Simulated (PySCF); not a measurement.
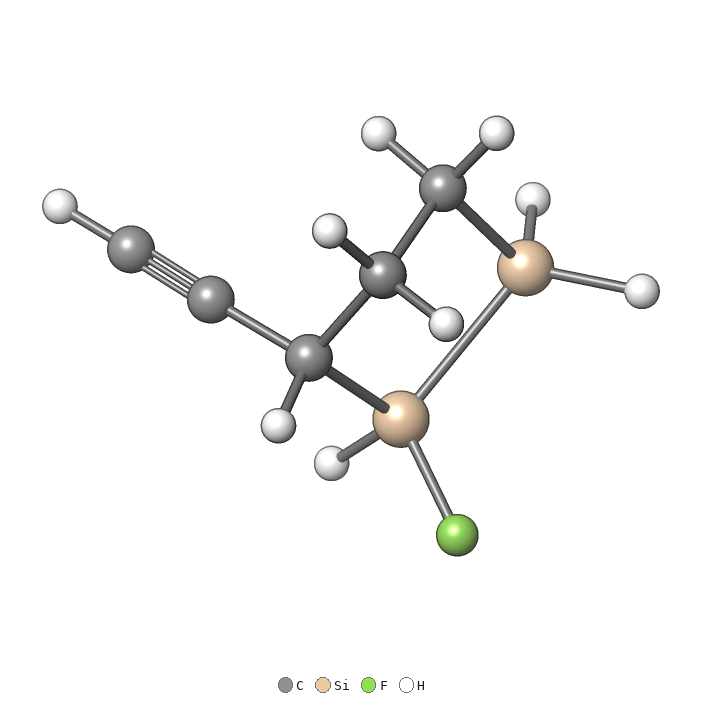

Computed geometry: GFN2-xTB optimisation. No frequency run is at hand to confirm it as a minimum. Level of theory: PBE0/pcSseg-1, gas phase (PySCF 2.14.0).

Give the HOMO energy (Kohn–Sham orbital) at this level.

Answer. −7.35 eV.

What is the dipole moment?

Answer. 1.61 D.

What is the HOMO–LUMO gap?

Answer. 6.63 eV.

The geometry is semi-empirical. Around Si such bond lengths and angles can be off by a tenth of an ångström or more and by several degrees, and values that hang on the shape move with them.

Time and hardware: the PBE0/pcSseg-1 NMR shielding run behind this (17 atoms in its input) took 2.1 min on one thread of Intel Xeon at 2.5 GHz, with a peak memory of 0.86 GiB. The host was shared with other jobs.
